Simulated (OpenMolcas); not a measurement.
# OH (SMILES [OH]): a chain of runs

Wanted: a single-point energy (UHF/6-31G), then the energy (CASSCF(3,3)/6-31G), then a single-point energy (CASPT2(3,3)/6-31G), then the energy (SC-NEVPT2(3,3)/6-31G), then the energy (MRCI(3,3)/6-31G) of OH. 

The results are computed with OpenMolcas 26.06.

2 further runs of the same task are left out: 1 that didn't finish, 1 set aside as unsound or not needed.

### 1 Starting point

The species is OH (2 atoms), meant as a doublet with charge 0. SMILES: `[OH]`. The O1–H2 distance was set to 1.216 Å, away from the relaxed value.

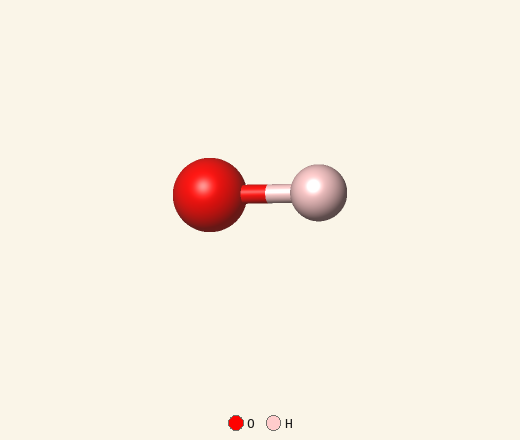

The structure, seen from a chosen angle (oxygen red, hydrogen pink).

### 2 The energy at UHF/6-31G (run 1)

step1.input reads:

```
&gateway
baslib = $CurrDir
coord
2
angstrom
O        0.623787      -0.199714       0.321808
H       -0.415880       0.133150      -0.214550
basis = 6-31G
group = NoSym
&seward
&scf
uhf
spin = 2
scramble = 0.25
prorbitals = 1 1
```

The basis set 6-31G is read from a file made from the Basis Set Exchange's data (not shown).

Command:

```
export MOLCAS_MEM=1860
pymolcas step1.input > step1.log
```

The log of the run:

```text
--- Start Module: gateway ---
[...]
--- Stop Module: gateway /rc=_RC_ALL_IS_WELL_ ---
--- Start Module: seward ---
[...]
      Basis functions           11
--- Stop Module: seward /rc=_RC_ALL_IS_WELL_ ---
--- Start Module: scf ---
[...]
       Convergence after  15 Iterations
[...]
::    Total SCF energy                                -75.3294896715
[...]
      Total spin, S                                     0.5223083107
[...]
      Total electronic charge=    9.000000
      Total            charge=   -0.000000
[...]
      Dipole Moment (debye):
      Origin of the operator (angstrom)=    0.5622   -0.1800    0.2900
                   X= -1.7733E+00               Y=  5.6776E-01               Z= -9.1485E-01           Total=  2.0746E+00
      Quadrupole Moment (debye*angstrom):
[...]
--- Stop Module: scf /rc=_RC_ALL_IS_WELL_ ---
[...]
```

Run time: 1.5 s. Hardware: 1 thread of Arm Neoverse V2, shared host; peak memory 0.37 GiB.

### 3 The energy at CASSCF(3,3)/6-31G (run 2)

step2.inp reads:

```
&GATEWAY
  BasLib = $CurrDir
  Coord
  2
  angstrom
  O        0.623787      -0.199714       0.321808
  H       -0.415880       0.133150      -0.214550
  Basis = 6-31G
  Group = NoSym

&SEWARD

&RASSCF
  FileOrb = $CurrDir/step1.UnaOrb
  Spin = 2
  Nactel = 3 0 0
  Inactive = 3
  Ras2 = 3
  OrbListing = Nothing
  OrbAppear = Compact
```

The basis set 6-31G is read from a file made from the Basis Set Exchange's data (not shown).

Command:

```
export MOLCAS_MEM=1860
pymolcas step2.inp > step2.log
```

The log of the run:

```text
--- Start Module: gateway ---
[...]
--- Stop Module: gateway /rc=_RC_ALL_IS_WELL_ ---
--- Start Module: seward ---
[...]
      Basis functions           11
--- Stop Module: seward /rc=_RC_ALL_IS_WELL_ ---
--- Start Module: rasscf ---
[...]
      Number of active orbitals                  3
[...]
      Spin quantum number                      0.5
[...]
      Active orbitals                            3
[...]
      Number of CSFs                             8
[...]
      Number of root(s) required                 1
[...]
      Convergence after 10 iterations
[...]
      printout of CI-coefficients larger than  0.05 for root  1
      energy=     -75.366404
      conf/sym  111     Coeff  Weight
             1  2u0  -0.98091 0.96218
             4  udu  -0.06286 0.00395
             8  0u2  -0.18041 0.03255
      Natural orbitals and occupation numbers for root  1
      sym 1:   1.929634   1.000000   0.070366
      ************************************************************************************************************************
      *                                                    Final results                                                     *
[...]
::    RASSCF root number  1 Total energy:    -75.36640359
[...]
      Total electronic charge=    9.000000
      Total            charge=   -0.000000
[...]
      Dipole Moment (debye):
      Origin of the operator (angstrom)=    0.5622   -0.1800    0.2900
                   X= -1.5087E+00               Y=  4.8302E-01               Z= -7.7831E-01           Total=  1.7650E+00
      Quadrupole Moment (debye*angstrom):
[...]
--- Stop Module: rasscf /rc=_RC_ALL_IS_WELL_ ---
[...]
```

It took 1.6 s on 1 thread of Arm Neoverse V2, shared host; peak memory 0.37 GiB.

### 4 The energy at CASPT2(3,3)/6-31G (run 3)

step3.input reads:

```
* HO CASPT2

&GATEWAY
 BasLib = $CurrDir
 Coord
 2
 angstrom
 O        0.623787      -0.199714       0.321808
 H       -0.415880       0.133150      -0.214550
 Basis = 6-31G
 Group = NoSym

&SEWARD

&RASSCF
 FileOrb = $CurrDir/step2.RasOrb
 Spin = 2
 Nactel = 3 0 0
 Inactive = 3
 Ras2 = 3
 OrbListing = Nothing
 OrbAppear = Compact

&CASPT2
 Imaginary = 0.1
 Frozen = 1
```

The basis set 6-31G is read from a file made from the Basis Set Exchange's data (not shown).

Command:

```
export MOLCAS_MEM=1860
pymolcas step3.input > step3.log
```

The log of the run:

```text
--- Start Module: gateway ---
[...]
--- Stop Module: gateway /rc=_RC_ALL_IS_WELL_ ---
[...]
      Basis functions           11
[...]
--- Start Module: rasscf ---
[...]
      Number of active orbitals                  3
[...]
      Spin quantum number                      0.5
[...]
      Active orbitals                            3
[...]
      Number of CSFs                             8
[...]
      Number of root(s) required                 1
[...]
      Convergence after  4 iterations
[...]
      printout of CI-coefficients larger than  0.05 for root  1
      energy=     -75.366404
      conf/sym  111     Coeff  Weight
             1  2u0  -0.98091 0.96218
             4  udu  -0.06286 0.00395
             8  0u2  -0.18041 0.03255
      Natural orbitals and occupation numbers for root  1
      sym 1:   1.929634   1.000000   0.070366
      ************************************************************************************************************************
      *                                                    Final results                                                     *
[...]
::    RASSCF root number  1 Total energy:    -75.36640359
[...]
      Total electronic charge=    9.000000
      Total            charge=   -0.000000
[...]
      Dipole Moment (debye):
      Origin of the operator (angstrom)=    0.5622   -0.1800    0.2900
                   X= -1.5086E+00               Y=  4.8301E-01               Z= -7.7830E-01           Total=  1.7650E+00
      Quadrupole Moment (debye*angstrom):
[...]
--- Stop Module: rasscf /rc=_RC_ALL_IS_WELL_ ---
--- Start Module: caspt2 ---
[...]
 ###    WARNING: User changed nr of frozen orbitals.                         ###
 ###############################################################################
[...]
      E2 (Variational):          -0.0674633156
      Total energy:             -75.4338669082
[...]
      Reference weight:           0.98041
[...]
::    CASPT2 Root  1     Total energy:    -75.43386691
[...]
--- Stop Module: caspt2 /rc=_RC_ALL_IS_WELL_ ---
[...]
```

Run time: 1.6 s. Hardware: 1 thread of Arm Neoverse V2, shared host; peak memory 0.37 GiB.

### 5 A single-point energy at SC-NEVPT2(3,3)/6-31G (run 4)

step4.inp reads:

```
* HO NEVPT2
>>> EXPORT MOLCAS_PRINT=2

&gateway
  baslib=$CurrDir
  coord
  2
  angstrom
  O        0.623787      -0.199714       0.321808
  H       -0.415880       0.133150      -0.214550
  basis=6-31G
  group=NoSym

&seward

&rasscf
  fileorb=$CurrDir/step2.RasOrb
  spin=2
  nactel=3 0 0
  inactive=3
  ras2=3
  orblisting=Nothing
  orbappear=Compact

&caspt2
  sc-nevpt2
  frozen=1
```

The basis set 6-31G is read from a file made from the Basis Set Exchange's data (not shown).

Command:

```
export MOLCAS_MEM=1860
pymolcas step4.inp > step4.log
```

The log of the run:

```text
--- Start Module: gateway ---
[...]
--- Stop Module: gateway /rc=_RC_ALL_IS_WELL_ ---
[...]
      Basis functions           11
[...]
--- Start Module: rasscf ---
[...]
      Number of active orbitals                  3
[...]
      Spin quantum number                      0.5
[...]
      Active orbitals                            3
[...]
      Number of CSFs                             8
[...]
      Number of root(s) required                 1
[...]
      Convergence after  4 iterations
[...]
      printout of CI-coefficients larger than  0.05 for root  1
      energy=     -75.366404
      conf/sym  111     Coeff  Weight
             1  2u0  -0.98091 0.96218
             4  udu  -0.06286 0.00395
             8  0u2  -0.18041 0.03255
      Natural orbitals and occupation numbers for root  1
      sym 1:   1.929634   1.000000   0.070366
      ************************************************************************************************************************
      *                                                    Final results                                                     *
[...]
::    RASSCF root number  1 Total energy:    -75.36640359
[...]
      Total electronic charge=    9.000000
      Total            charge=   -0.000000
[...]
      Dipole Moment (debye):
      Origin of the operator (angstrom)=    0.5622   -0.1800    0.2900
                   X= -1.5086E+00               Y=  4.8301E-01               Z= -7.7830E-01           Total=  1.7650E+00
      Quadrupole Moment (debye*angstrom):
[...]
--- Stop Module: rasscf /rc=_RC_ALL_IS_WELL_ ---
--- Start Module: caspt2 ---
[...]
 ###    WARNING: User changed nr of frozen orbitals.                         ###
 ###############################################################################
[...]
      E2 (Variational):          -0.0677806498
[...]
      E2 (Variational):          -0.0675093093
      Total energy:             -75.4339129020
[...]
      Reference weight:           0.98026
[...]
::    SC-NEVPT2 Root  1     Total energy:    -75.43391290
[...]
--- Stop Module: caspt2 /rc=_RC_ALL_IS_WELL_ ---
[...]
```

Run time: 1.6 s. Hardware: 1 thread of Arm Neoverse V2, shared host; peak memory 0.37 GiB.

### 6 The energy at MRCI(3,3)/6-31G (run 5)

step5.input reads:

```
* HO MRCI

&GATEWAY
 BasLib=$CurrDir
 Coord
 2
 angstrom
 O        0.623787      -0.199714       0.321808
 H       -0.415880       0.133150      -0.214550
 Basis=6-31G
 Group=NoSym

&SEWARD

&RASSCF
 FileOrb=$CurrDir/step2.RasOrb
 Spin=2
 Nactel=3 0 0
 Inactive=3
 Ras2=3
 OrbListing=Nothing
 OrbAppear=Compact

&MOTRA
 LumOrb
 Frozen=1

&GUGA
 Electrons=7
 Spin=2
 Inactive=2
 Active=3
 CIAll=1

&MRCI
 SDCI
```

The basis set 6-31G is read from a file made from the Basis Set Exchange's data (not shown).

Command:

```
export MOLCAS_MEM=1860
pymolcas step5.input > step5.log
```

The log of the run:

```text
--- Start Module: gateway ---
[...]
--- Stop Module: gateway /rc=_RC_ALL_IS_WELL_ ---
[...]
      Basis functions           11
[...]
      Number of active orbitals                  3
[...]
      Spin quantum number                      0.5
[...]
      Active orbitals                            3
[...]
      Number of CSFs                             8
[...]
      Number of root(s) required                 1
[...]
      Convergence after  4 iterations
[...]
      printout of CI-coefficients larger than  0.05 for root  1
      energy=     -75.366404
      conf/sym  111     Coeff  Weight
             1  2u0  -0.98091 0.96218
             4  udu  -0.06286 0.00395
             8  0u2  -0.18041 0.03255
      Natural orbitals and occupation numbers for root  1
      sym 1:   1.929634   1.000000   0.070366
      ************************************************************************************************************************
      *                                                    Final results                                                     *
[...]
::    RASSCF root number  1 Total energy:    -75.36640359
[...]
      Dipole Moment (debye):
      Origin of the operator (angstrom)=    0.5622   -0.1800    0.2900
                   X= -1.5086E+00               Y=  4.8301E-01               Z= -7.7830E-01           Total=  1.7650E+00
      Quadrupole Moment (debye*angstrom):
[...]
      *** WARNING: Default frozen orbitals is overwritten by user input.
      *** Default values:   1
[...]
--- Start Module: guga ---
[...]
--- Stop Module: guga /rc=_RC_ALL_IS_WELL_ ---
--- Start Module: mrci ---
[...]
       (But an ACPF correction will be computed)
       USE THE DEFAULT ACPF G-VALUE GFAC=  0.28571428571428570
[...]
                      CI ENERGY:   -75.43932360
[...]
                ACPF CORRECTION:    -0.00125779
[...]
      Total electronic charge=    9.000000
      Total            charge=   -0.000000
[...]
     ACPF CORRECTION:     -0.00125779
[...]
  CI State   1     Total energy:    -75.43932360     QDav:     -0.00177313     QACPF:     -0.00125779
[...]
--- Stop Module: mrci /rc=_RC_ALL_IS_WELL_ ---
[...]
```

It took 1.6 s on 1 thread of Arm Neoverse V2, shared host; peak memory 0.37 GiB.

### 7 Results

```
                                                   quantity         value
                             run 1, UHF/6-31G: total energy  -75.32949 Eh
                            run 1, UHF/6-31G: dipole moment        2.07 D
       run 1, UHF/6-31G: HOMO energy (highest over α and β)     -13.58 eV
        run 1, UHF/6-31G: LUMO energy (lowest over α and β)       3.61 eV
                                     run 1, UHF/6-31G: ⟨S²⟩         0.795
                     run 2, CASSCF(3,3)/6-31G: total energy  -75.36640 Eh
   run 2, CASSCF(3,3)/6-31G: dipole moment (CASSCF density)        1.77 D
                     run 3, CASPT2(3,3)/6-31G: total energy  -75.43387 Eh
   run 3, CASPT2(3,3)/6-31G: dipole moment (CASSCF density)        1.76 D
                  run 4, SC-NEVPT2(3,3)/6-31G: total energy  -75.43391 Eh
run 4, SC-NEVPT2(3,3)/6-31G: dipole moment (CASSCF density)        1.76 D
                       run 5, MRCI(3,3)/6-31G: total energy  -75.43932 Eh
     run 5, MRCI(3,3)/6-31G: dipole moment (CASSCF density)        1.76 D
```
